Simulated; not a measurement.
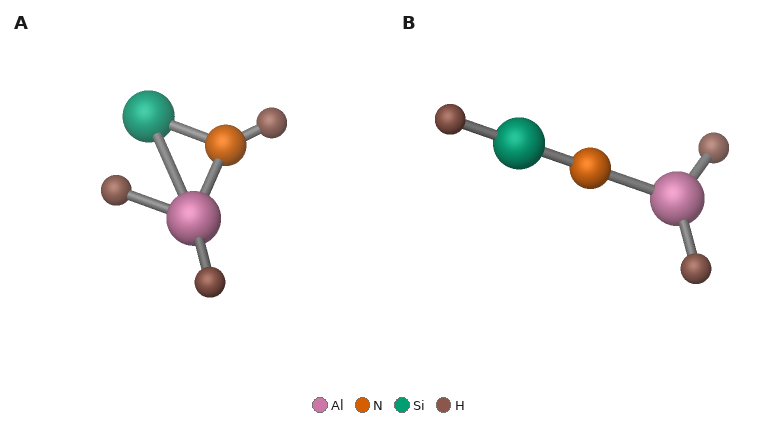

2 stationary structures of one formula. State: charge +1, singlet. Geometries: PBE0-D4/def2-TZVP. Electronic energies: B3LYP-D4/def2-TZVPP, without zero-point energy. No frequency run is at hand to confirm each as a minimum.

**Which is lowest in energy, and by how much?**

A is lowest (Cs); B lies 55.1 kcal/mol above it.

Timing: of two timed runs behind this (B3LYP-D4/def2-TZVPP), the shorter needed 1.9 s of wall time and the longer 2.3 s, on 2 threads of Arm Neoverse V2. Shared hosts; development build.
